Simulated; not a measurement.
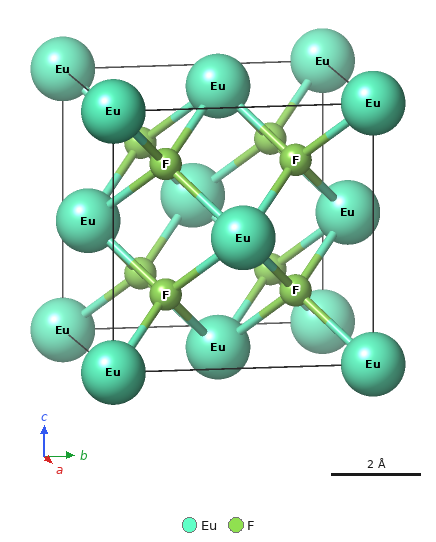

*The structure as given in the input (ball-and-stick view of the cell 4 times as large as that of the calculation, set on its symmetry axes, seen slightly off an axis).*

Near neighbours in the crystal (not all of them lie inside the picture): Eu has 8 F at 2.60 Å; F has 4 Eu at 2.60 Å.

**Geometry relaxation, with input and output: EuF2 (part 1 of 2)**

System: EuF2 (Fm-3m, 3 atoms in the cell).
Method: DFT with PBE, PAW plane waves, spin–orbit coupling, U = 6.44 eV, J = 0.67 eV on Eu f.

The structure is a generated one, with these elements put on the sites of a known structure type; it need not be a known phase. Figures and captions count atoms from 1; the log counts them from 0 in places.

The input:
```yaml
crystal:
  lattice:
    - [0.0, 3.00651854, 3.00651854]
    - [3.00651854, 0.0, 3.00651854]
    - [3.00651854, 3.00651854, 0.0]
  atoms:
    - { symbol: Eu, position: [0.0, 0.0, 0.0] }
    - { symbol: F, position: [0.25, 0.25, 0.25] }
    - { symbol: F, position: [0.75, 0.75, 0.75] }
  symmetry: { detect: false }
kpoints:
  mp_grid: { grid: [7, 7, 7], shift: [0, 0, 0] }
magnetization:
  noncollinear: true
  spin_orbit: true
scf:
  occupations: { method: fermi_dirac }
  lower_state_search: "off"
hamiltonian:
  pseudopotentials: { kind: paw_fr }
  xc: pbe
  hubbard:
    projectors: all-electron-ortho-atomic
    sites: [{ species: Eu, l: f, u: 6.44, j: 0.67 }]
basis:
  ecutwfc: 420
  fft_grid_basis: typed
relax:
  max_steps: 80
  f_tol: 0.03
output:
  forces: true
  stress: true
  eigenvalues: true
  bader: true
  populations: true
  elf: true
  write_potential: true
  volumetric_format: npy
  dos:
    e_range: [-12, 8]
    de: 0.05
    projected: { site_lists: { Eu: [Eu], F: [F] } }
    method: { smearing: { sigma: 0.1, scheme: gaussian } }
checkpoint:
  read: saved_state
```

Launch command:
```bash
dft run input.yaml --threads 2 --pin off --max-ram 2560MiB --backend cpu --events-out ev --progress --plain --runs-dir out
```

Output:
```
Warning: output.stress: scf.convergence.dr2_threshold = 1e-7 eV (the SCF's general default) is looser than the 3e-10 eV advised for a printed stress (1e-10 eV for each atom of the cell: 3). What an SCF threshold leaves in a stress goes as its square root, and in the free energy as the threshold itself, and one threshold admits the most on a small cell: of the crystals measured, under no hybrid functional and no lock of the moments, on runs that ended without the residual-converged pass, on stresses that held no estimate of that error, the worst erred by over 100 MPa in a component at 1e-7 eV an atom and by under 5 at 1e-10. Every solve of this run answers to scf.convergence.dr2_threshold, and the tensor of one is reported: a single SCF on the reported geometry and on this run's grids (its basis.xc_grid and basis.ecutrho_ratio typed), with scf.convergence.dr2_threshold at 3e-10 eV or tighter, prints it and tightens no other solve. Else set scf.convergence.dr2_threshold to 3e-10 eV or tighter. The threshold is an SCF's pass mark: one that does not reach it within its budget of iterations ends unconverged, or closes short of it on a stop that the run arms, and scf.convergence.dr2_threshold's page says what that costs each kind of run
Warning: checkpoint.read: basis.xc_grid differs: saved 1, current 2 (points along each axis for each point of the dense box; where the key is left out runs that use forces, runs that use the stress, dielectric runs by a finite field, finite-displacement phonons, runs of phonons.displacement_patterns under a GGA or a meta-GGA, phonons by method: dfpt, dielectric runs by the response, runs on support functions, runs on PAW files under a meta-GGA or a hybrid on one, runs at kind: all_electron or under a hybrid on a GGA, runs under a text's formulas of a gradient, and runs on PAW files that evaluate rPW86 or Becke's exchange or LYP's correlation can take a finer level, which can go by the root key accuracy; a number is taken as typed: the saved number, typed, holds this deck to the state's level, where the deck is accepted there); the SCF iterates at this deck's level from the saved density; a trajectory continued from that state goes on on another energy surface; basis.xc_grid: 1, typed and accepted, keeps it on the saved one
Eu: projections on atomic orbitals take those of the free atom [Kr 4d10] 4f7 5s2 5p6 5d0 6s2, of charge +0.00 (hamiltonian.pseudopotentials.projection_atoms); the dataset's partial waves leave at most 9.9e-4 of an orbital's norm unspanned inside its sphere
F: projections on atomic orbitals take those of the free atom [He] 2s2 2p5, of charge +0.00 (hamiltonian.pseudopotentials.projection_atoms); the dataset's partial waves leave at most 2.6e-12 of an orbital's norm unspanned inside its sphere
band count auto-derived: 46, from the close of a first SCF at 40 (N_el = 31.0; filled up to band 31; 40 by the electrons, moments and atoms)
the start keeps a symmetry that the run doesn't impose, so 3 atoms are moved at random by 1.00e-2 Å, to let the relaxation leave a saddle point. relax.escape_saddle: false keeps them in place
Engine: dft, aarch64-unknown-linux-gnu
Pseudopotentials: kind: paw_fr
Pseudopotential: Eu, paw_fr, valence charge 17, recommended cutoff 420 eV (normal), Eu.paw#standard-fr
Pseudopotential: F, paw_fr, valence charge 7, recommended cutoff 420 eV (normal), F.paw#standard-fr
Functional definition: PBE
  parameter kappa = 0.804
  parameter beta = 0.06672455060314922
  exchange = pbe_x(kappa = kappa, mu = beta*pi^2/3)
  correlation = pbe_c(beta = beta)
non-collinear run that drives no moment, with spin-orbit: no starting moment large enough to seed its density (crystal.atoms[].spin), no starting occupations that ask for one, no magnetisation constraint and no magnetic field, so the semilocal B_xc is pinned to zero
Crystal: 3 atoms, lattice volume = 54.353 Å³
Basis set: ecut = 420 eV, 1067 PW (Γ), exchange–correlation on 60×60×60 points (8 copies of the dense FFT grid, shifted against one another)
Bands: 40, of which v1, the nominal top of the filled ones, is band 31 counted from 1 (30 counted from 0)
Symmetry: 1 space group operations + 1 with time reversal
k-points: 172 of 343 (time reversal used)
Projection manifold: j_resolved (fully-relativistic pseudo-atomic orbitals)
Non-local potential: Eu, projectors of the file, l = 0: 3, l = 1: 4, l = 2: 4, l = 3: 6
Non-local potential: F, projectors of the file, l = 0: 2, l = 1: 4, l = 2: 2
PAW form: soft (Blöchl's): semilocal exchange-correlation on the pseudo side does not see the compensation charge
PAW one-centre angular grid: Eu, 590 points (default); XC on 64 Gauss nodes
PAW one-centre angular grid: F, 110 points (default); XC on 64 Gauss nodes
Initial density: read from a saved state, or passed on in memory by an earlier SCF of this step, an earlier step, the calling program or the single point that the run made first
Initial wavefunctions: pseudopotential atomic-orbital guess
Functional: x = pbe(κ = 0.804, μ = 0.2195149727645171), c = pbe(β = 0.06672455060314922)
iter 1 solved again at ethr=2.47e-6 eV; its pass at ethr=3.10e-3 eV (dr2=7.65e-4 eV) is discarded
SCF iter   1: F=—  HF=-10392.940539 eV  |F-HF|=—  |Δ(HF+E_count)|=         —  Δρ=1.07e-3  dr2=2.30e-4  dr2_m=0.00e0 (ungated)  ethr=2.47e-6  |M|=0.00e0 ∫|m|=0.00e0 μB  |m|>n=0.0e0 m-floor=0.0e0 τ_xc=0.0e0  β_m=0.30  ⟨swp⟩=3.9  Hψ=48932  notcnv=0
preconditioner: auto → Kerker (q_TF=auto, 2.485 Å⁻¹)  [metal: Δε(μ)=0.036 eV  Ē_g=14.213 eV  σ=0.100 eV  W_gap=0.09  n_scr=14 (ndim 8)  ℏωp=27.1 eV  f_vac=0.074  D(μ)=5.32/eV (n_scr^D=64)]
spin=Noncollinear: Kerker preconditioning applied to the charge; magnetization (m_x, m_y, m_z) channels mix plain (no charge-response kernel on spin).
SCF iter   2: F=—  HF=-10392.941233 eV  |F-HF|=—  |Δ(HF+E_count)|=   6.94e-4  Δρ=1.16e-3  dr2=3.40e-4  dr2_m=0.00e0 (ungated)  ethr=7.43e-7  |M|=0.00e0 ∫|m|=0.00e0 μB  |m|>n=0.0e0 m-floor=0.0e0 τ_xc=0.0e0  β_m=0.22  ⟨swp⟩=2.4  Hψ=9452  notcnv=0
SCF iter   3: F=—  HF=-10392.941309 eV  |F-HF|=—  |Δ(HF+E_count)|=   7.55e-5  Δρ=7.01e-4  dr2=1.06e-4  dr2_m=0.00e0 (ungated)  ethr=7.43e-7  |M|=0.00e0 ∫|m|=0.00e0 μB  |m|>n=0.0e0 m-floor=0.0e0 τ_xc=0.0e0  β_m=0.08  ⟨swp⟩=1.5  Hψ=7351  notcnv=0
SCF iter   4: F=—  HF=-10392.941531 eV  |F-HF|=—  |Δ(HF+E_count)|=   2.22e-4  Δρ=5.36e-4  dr2=4.78e-5  dr2_m=0.00e0 (ungated)  ethr=3.41e-7  |M|=0.00e0 ∫|m|=0.00e0 μB  |m|>n=0.0e0 m-floor=0.0e0 τ_xc=0.0e0  β_m=0.15  ⟨swp⟩=1.4  Hψ=7168  notcnv=0
SCF iter   5: F=—  HF=-10392.941808 eV  |F-HF|=—  |Δ(HF+E_count)|=   2.77e-4  Δρ=3.73e-4  dr2=5.96e-5  dr2_m=0.00e0 (ungated)  ethr=1.54e-7  |M|=0.00e0 ∫|m|=0.00e0 μB  |m|>n=0.0e0 m-floor=0.0e0 τ_xc=0.0e0  β_m=0.23  ⟨swp⟩=2.7  Hψ=11415  notcnv=0
SCF iter   6: F=—  HF=-10392.941912 eV  |F-HF|=—  |Δ(HF+E_count)|=   1.04e-4  Δρ=8.52e-5  dr2=1.85e-6  dr2_m=0.00e0 (ungated)  ethr=1.54e-7  |M|=0.00e0 ∫|m|=0.00e0 μB  |m|>n=0.0e0 m-floor=0.0e0 τ_xc=0.0e0  β_m=0.62  ⟨swp⟩=2.0  Hψ=11314  notcnv=0
SCF iter   7: F=—  HF=-10392.941914 eV  |F-HF|=—  |Δ(HF+E_count)|=   2.34e-6  Δρ=2.40e-4  dr2=2.42e-5  dr2_m=0.00e0 (ungated)  ethr=5.98e-9  |M|=0.00e0 ∫|m|=0.00e0 μB  |m|>n=0.0e0 m-floor=0.0e0 τ_xc=0.0e0  β_m=0.62  ⟨swp⟩=2.9  Hψ=13252  notcnv=0
SCF iter   8: F=—  HF=-10392.941913 eV  |F-HF|=—  |Δ(HF+E_count)|=   6.48e-7  Δρ=1.08e-4  dr2=5.12e-6  dr2_m=0.00e0 (ungated)  ethr=5.98e-9  |M|=0.00e0 ∫|m|=0.00e0 μB  |m|>n=0.0e0 m-floor=0.0e0 τ_xc=0.0e0  β_m=0.59  ⟨swp⟩=3.0  Hψ=12043  notcnv=0
SCF iter   9: F=—  HF=-10392.941913 eV  |F-HF|=—  |Δ(HF+E_count)|=   1.67e-7  Δρ=4.88e-5  dr2=1.10e-6  dr2_m=0.00e0 (ungated)  ethr=5.98e-9  |M|=0.00e0 ∫|m|=0.00e0 μB  |m|>n=0.0e0 m-floor=0.0e0 τ_xc=0.0e0  β_m=0.77  ⟨swp⟩=2.0  Hψ=8144  notcnv=0
SCF iter  10: F=—  HF=-10392.941913 eV  |F-HF|=—  |Δ(HF+E_count)|=   9.90e-8  Δρ=5.66e-5  dr2=1.48e-6  dr2_m=0.00e0 (ungated)  ethr=3.56e-9  |M|=0.00e0 ∫|m|=0.00e0 μB  |m|>n=0.0e0 m-floor=0.0e0 τ_xc=0.0e0  β_m=0.89  ⟨swp⟩=1.8  Hψ=7260  notcnv=0
SCF iter  11: F=-10392.941913 eV  HF=-10392.941913 eV  |F-HF|=2.16e-9  |Δ(HF+E_count)|=  1.09e-10  Δρ=3.17e-6  dr2=5.11e-9  dr2_m=0.00e0 (ungated)  ethr=3.23e-10  |M|=0.00e0 ∫|m|=0.00e0 μB  |m|>n=0.0e0 m-floor=0.0e0 τ_xc=0.0e0  ⟨swp⟩=8.2  Hψ=38015  notcnv=0
SCF 1, on 40 bands, converged in 11 iterations: F = -10392.941913 eV; the run's SCF on all bands comes behind
  greatest PAW one-centre occupation: 0.989 electrons in one spin orbital (limit 2), on the Eu atom at site 0 (counted from 0), in its partial waves of l = 0
Bands: 46, of which v1, the nominal top of the filled ones, is band 31 counted from 1 (30 counted from 0)
Projection manifold: j_resolved (fully-relativistic pseudo-atomic orbitals)
Initial density: handed on by an earlier stage of this run
iter 1 solved again at ethr=5.75e-7 eV; its pass at ethr=3.10e-3 eV (dr2=1.78e-4 eV) is discarded
SCF iter   1: F=—  HF=-10392.941913 eV  |F-HF|=—  |Δ(HF+E_count)|=         —  Δρ=5.88e-6  dr2=1.37e-8  dr2_m=0.00e0 (ungated)  ethr=5.75e-7  |M|=0.00e0 ∫|m|=0.00e0 μB  |m|>n=0.0e0 m-floor=0.0e0 τ_xc=0.0e0  β_m=0.30  ⟨swp⟩=2.8  Hψ=54534  notcnv=0
eigensolver tolerance schedule: the retry pair's looser diagonalisation over-reported the residual by 12974.89 of it (diagonalisation noise at an unbounded share of the residual, at the tolerance the schedule requests for it); recorded, not acted on — ethr = c·dr2/N_el stays at c = 1.0e-1
preconditioner: auto → Kerker (q_TF=auto, 2.485 Å⁻¹)  [metal: Δε(μ)=0.036 eV  Ē_g=14.587 eV  σ=0.100 eV  W_gap=0.09  n_scr=14 (ndim 8)  ℏωp=27.1 eV  f_vac=0.076  D(μ)=5.31/eV (n_scr^D=64)]
spin=Noncollinear: Kerker preconditioning applied to the charge; magnetization (m_x, m_y, m_z) channels mix plain (no charge-response kernel on spin).
SCF iter   2: F=—  HF=-10392.941913 eV  |F-HF|=—  |Δ(HF+E_count)|=   3.35e-7  Δρ=9.34e-6  dr2=4.58e-8  dr2_m=0.00e0 (ungated)  ethr=4.43e-11  |M|=0.00e0 ∫|m|=0.00e0 μB  |m|>n=0.0e0 m-floor=0.0e0 τ_xc=0.0e0  β_m=0.30  ⟨swp⟩=13.9  Hψ=73657  notcnv=0
SCF iter   3: F=-10392.941913 eV  HF=-10392.941913 eV  |F-HF|=5.31e-8  |Δ(HF+E_count)|=   3.66e-9  Δρ=1.10e-5  dr2=4.74e-8  dr2_m=0.00e0 (ungated)  ethr=4.43e-11  |M|=0.00e0 ∫|m|=0.00e0 μB  |m|>n=0.0e0 m-floor=0.0e0 τ_xc=0.0e0  ⟨swp⟩=6.6  Hψ=49085  notcnv=0
SCF 2 converged in 3 iterations: F = -10392.941913 eV  dr2 = 4.74e-8
Projection manifold: j_resolved (fully-relativistic pseudo-atomic orbitals)
Initial wavefunctions: those handed on with the density
iter 1 solved again at ethr=1.99e-6 eV; its pass at ethr=3.10e-3 eV (dr2=6.17e-4 eV) is discarded
```

Time and hardware: the run behind this (3 atoms in its input) needed 6.3 min of wall time on 2 threads of Arm Neoverse N1, with a peak memory of 1.5 GiB. The host was shared, so the time is rough. The program was a development build.
